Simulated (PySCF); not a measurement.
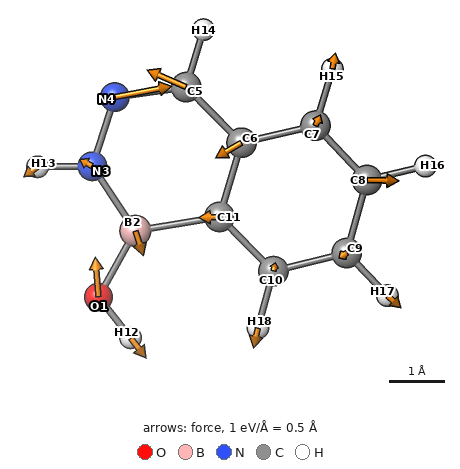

Starting geometry of C$_{7}$H$_{7}$BN$_{2}$O with the computed forces as orange arrows. A ball-and-stick model, seen face on.

The start comes from GFN2-xTB. Its atoms were then displaced at random by about 0.01 Å.

Method: PySCF 2.14.0, density-fitted response routines, PBE0-D3(BJ)/def2-SVP geometry optimisation, gas phase. 

### Is this structure relaxed? If not, where do the atoms go?

It isn't relaxed: the largest force vector, on N4, is 2.17 eV/Å. The final displacements follow the starting forces only in part (cosine between the two patterns 0.64). H17 moves most after the best rigid fit: 0.037 Å. Largest moves by element: H 0.037 Å, O 0.027 Å, C 0.027 Å, N 0.020 Å, B 0.005 Å. Near-neighbour distances that change, for instance: N4–C5 1.319 → 1.292 Å, O1–B2 1.390 → 1.367 Å, C10–H18 1.073 → 1.095 Å, C9–H17 1.074 → 1.093 Å. Among the angles between lasting bonds that change: N4–N3–H13 108.7° → 112.0°. Over 8 geometry steps the energy falls by 13.0 kJ/mol. Cost: 2.7 min on 1 thread of Arm Neoverse V2, with other jobs on the host.
